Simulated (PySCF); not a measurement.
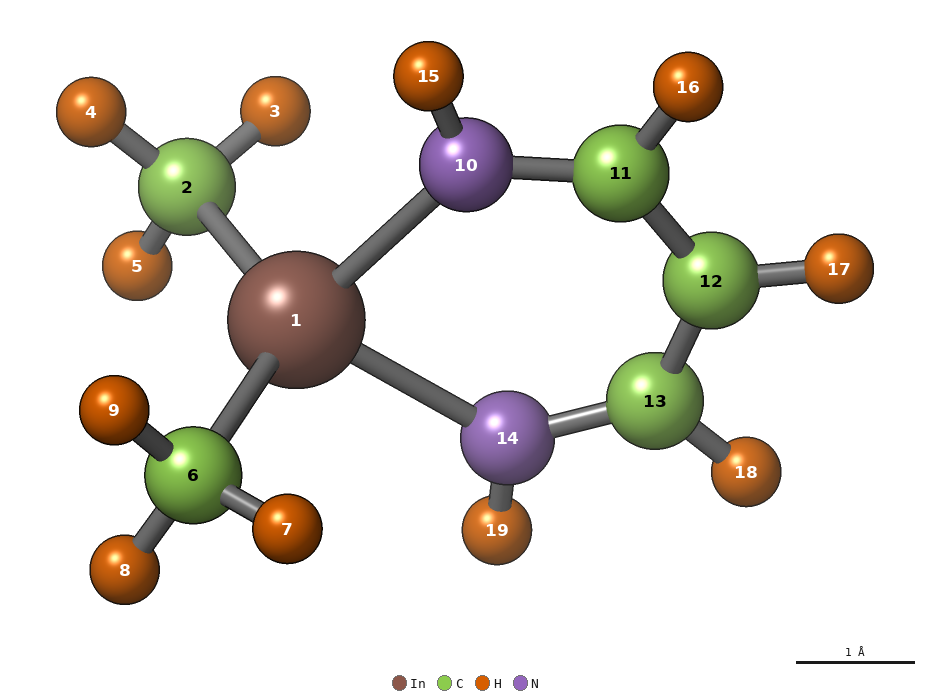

Atoms carry their numbers in the input. The geometry was computed by an optimisation with PBE0-D3(BJ)/def2-SVP. No frequency run is at hand to confirm it as a minimum.

What are the angles In1–C2–H3, In1–C6–H7, In1–C6–H9, In1–N14–C13, C2–In1–C6, C2–In1–N14, C6–In1–N10, N10–In1–N14, N10–C11–H16, C11–C12–H17, C12–C11–H16, N14–C13–H18?

| angle | degrees |
| --- | --- |
| In1–C2–H3 | 109.4 |
| In1–C6–H7 | 109.3 |
| In1–C6–H9 | 111.0 |
| In1–N14–C13 | 126.4 |
| C2–In1–C6 | 130.3 |
| C2–In1–N14 | 108.0 |
| C6–In1–N10 | 107.8 |
| N10–In1–N14 | 85.3 |
| N10–C11–H16 | 117.1 |
| C11–C12–H17 | 116.8 |
| C12–C11–H16 | 115.1 |
| N14–C13–H18 | 117.1 |

Time and hardware: the PBE0-D3(BJ)/def2-SVP geometry optimisation behind this (19 atoms in its input) took 3.7 min of wall time on one thread of Arm Neoverse V1, with a peak memory of 0.77 GiB. The host was shared, so the time is rough.
